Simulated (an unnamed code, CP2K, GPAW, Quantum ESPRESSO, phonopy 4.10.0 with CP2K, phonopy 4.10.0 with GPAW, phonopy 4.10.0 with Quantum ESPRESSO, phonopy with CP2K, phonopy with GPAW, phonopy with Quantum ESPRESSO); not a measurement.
## TlSbS3 (Pm-3m): modes at Γ in several programs

Aim: the zone-centre modes of TlSbS3 (Pm-3m) from the forces on displaced atoms, in more than one program.

Method: DFT PBE, plane waves, GBRV ultrasoft pseudopotentials (first level), in Quantum ESPRESSO 7.5.

The structure was built from a prototype and need not be the compound's stable phase.

### 1. Set-up

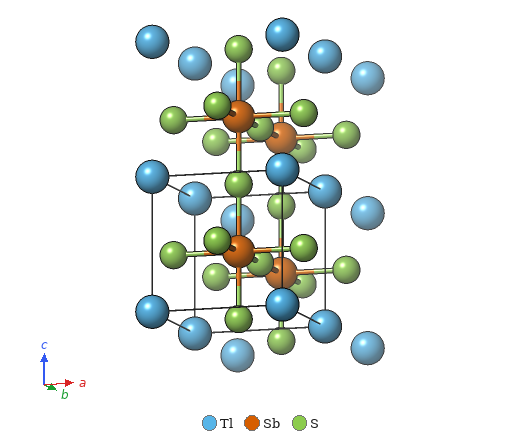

The cell as given, from a free direction (thallium blue, antimony orange, sulfur green). 1×2×2 cells are drawn. Some periodic images of atoms are drawn too.

### 2. A probe with smearing

A cheap run with smearing and empty bands tells whether the crystal has a gap, which sets the smearing width and the k meshes later on.

This step: DFT PBE, scalar-relativistic, plane waves, PAW; PAW set soft_1 (unnamed code).

input.yaml

```yaml
crystal:
  lattice:
    - [4.7824, 0.0, 0.0]
    - [0.0, 4.7824, 0.0]
    - [0.0, 0.0, 4.7824]
  atoms:
    - { symbol: Tl, position: [0.0, 0.0, 0.0] }
    - { symbol: Sb, position: [0.5, 0.5, 0.5] }
    - { symbol: S, position: [0.5, 0.5, 0.0] }
    - { symbol: S, position: [0.5, 0.0, 0.5] }
    - { symbol: S, position: [0.0, 0.5, 0.5] }
kpoints:
  mp_grid: { grid: [4, 4, 4] }
hamiltonian:
  xc: pbe
  pseudopotentials: { kind: paw, paw: { folder: soft_1 } }
scf:
  occupations: { method: gaussian, width: 0.1 }
output:
  forces: true
  stress: true
  eigenvalues: true
```

Launch:

```bash
$ dft run input.yaml --threads 4 --pin off --max-ram 9216MiB --backend cpu --events-out ev --progress --plain --runs-dir out
```

Planned after this: the level's own cell, Quantum ESPRESSO PBE; forces on displaced atoms, Quantum ESPRESSO PBE (own cell); force constants by phonopy, Quantum ESPRESSO PBE (own cell); relaxing the cell, GPAW PBE; displaced cells, GPAW PBE (own cell); from forces to phonons, GPAW PBE (own cell); the two compared: Quantum ESPRESSO PBE GBRV ultrasoft 40 (own cell) and GPAW PBE 500 (own cell); displaced cells, CP2K PBE DZVP-MOLOPT-SR-GTH; force constants by phonopy, CP2K PBE DZVP-MOLOPT-SR-GTH; side by side: Quantum ESPRESSO PBE GBRV ultrasoft 40 (own cell) and CP2K PBE DZVP-MOLOPT-SR-GTH 800; displaced cells, GPAW PBE dzp; from forces to phonons, GPAW PBE dzp; the two compared: Quantum ESPRESSO PBE GBRV ultrasoft 40 (own cell) and GPAW PBE dzp; the ladder. Settings of the main run: X PBE, P GBRV ultrasoft, cutoff 40 Ry, smearing width 0.00735 Ry, 8×8×8 k-mesh, own relaxed cell on, 1×1×1 supercell, displacement 0.01 Å, n displaced cells 3.

**Question.** What will these runs give for the highest and lowest optical mode, Quantum ESPRESSO PBE GBRV ultrasoft 40 (own cell); highest and lowest optical mode, GPAW PBE 500 (own cell); and highest optical zone-centre mode (first level)?

With Quantum ESPRESSO PBE the optical modes of TlSbS3 at the zone centre run from 103i to 173 cm⁻¹, so the structure is a saddle point at this level. In the first level's cell, CP2K PBE DZVP-MOLOPT-SR-GTH 800 misses Quantum ESPRESSO PBE GBRV ultrasoft 40 by 11 %, and GPAW PBE dzp, the farthest, misses it by 19 % of its highest frequency (root mean square). Each in its own relaxed cell, GPAW PBE 500 misses Quantum ESPRESSO PBE GBRV ultrasoft 40 by 2.2 % of its highest frequency (root mean square).

```
highest and lowest optical mode, Quantum ESPRESSO PBE GBRV ultrasoft 40 (own cell) : 173 and -103 cm⁻¹
highest and lowest optical mode, GPAW PBE 500 (own cell)                           : 173 and -104 cm⁻¹
highest and lowest optical mode, CP2K PBE DZVP-MOLOPT-SR-GTH 800                   : 184 and -115 cm⁻¹
highest and lowest optical mode, GPAW PBE dzp                                      : 200 and -111 cm⁻¹
highest optical zone-centre mode (no LO-TO term) (first level)                     : 173.4 cm⁻¹
```

Of the further levels GPAW PBE 500 (own cell) and CP2K PBE DZVP-MOLOPT-SR-GTH 800 stand closest, 9.1 % apart by the same measure. Imaginary modes count as negative numbers here; near zero a small change of the force constants moves a frequency far, so these shares overstate differences in soft modes and another measure could rank the levels otherwise. The forces of GPAW PBE dzp don't sum to zero, a ripple of the grid, which takes part in the differences above. Every level has imaginary modes at the zone centre, so this structure is a saddle point. These are harmonic frequencies at zero temperature: anharmonic shifts and linewidths and thermal expansion are left out. Spin-orbit coupling is left out, which can matter for the heavy elements here. The functional closes or nearly closes the gap here, so the crystal was run with smearing as for a metal, whatever it is in nature. The structure is a hypothetical one, built on a prototype. The electrons are smeared by 0.0999611 and 0.1 eV in the forces, which acts like an electron temperature; in a metal or semimetal, modes can move by several per cent with it and with the k mesh.

Wall times in the study that this comes from, which may hold more runs than are used here (PBE, TlSbS3, 5 atoms), on shared hosts:

| program | run | k-mesh | cutoff | basis | supercell | hardware | wall time |
| --- | --- | --- | --- | --- | --- | --- | --- |
| unnamed code | SCF | 4×4×4 | 420 eV | – | – | 4 threads of Arm Neoverse V1 | 0.79 s |

[Host names and launcher messages were left out of these logs when they were recorded.]

[Logs are printed without paths, hosts, clocks, repeated set-up lines and the standing remarks that a program may print on its own settings, such as how far it seeks lower states.]

[Hosts, paths, dates, database ids (printed as entryN), source tags and the programs' standing remarks are cut or masked in the printed files.]
